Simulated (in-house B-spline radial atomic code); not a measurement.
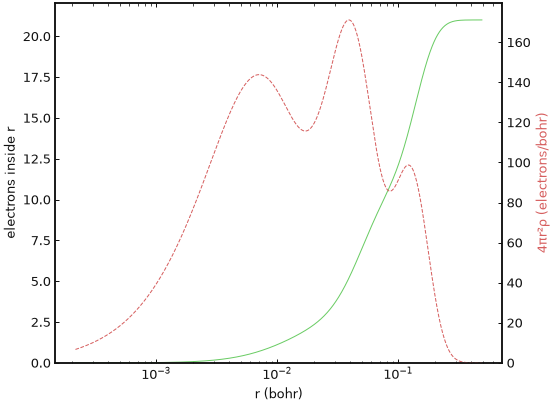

System: the neptunium ion Np⁷²⁺, configuration [Ar] 3d3 (high spin). Method: scalar-relativistic (spin-free one-electron X2C) LDA (Slater, VWN5), spin-polarised, spherical fractional occupations, Fermi nucleus, basis-set limit; computed with an in-house B-spline radial code. Radial functions and radii carry no picture-change correction.

The plot shows the number of electrons inside radius r (solid) and the radial density 4πr²ρ (dashed).

Read the plot.

Answer. The count levels off at 21 electrons. Half of them lie within 0.0814 bohr, 90 % within 0.180 bohr and 99 % within 0.258 bohr. The radial density has minima at 0.017 and 0.085 bohr, where the count stands at 2.0 and 10.8; these part the shells that the density resolves.

The calculation behind this took 0.14 s of wall time on one thread (processor not recorded).
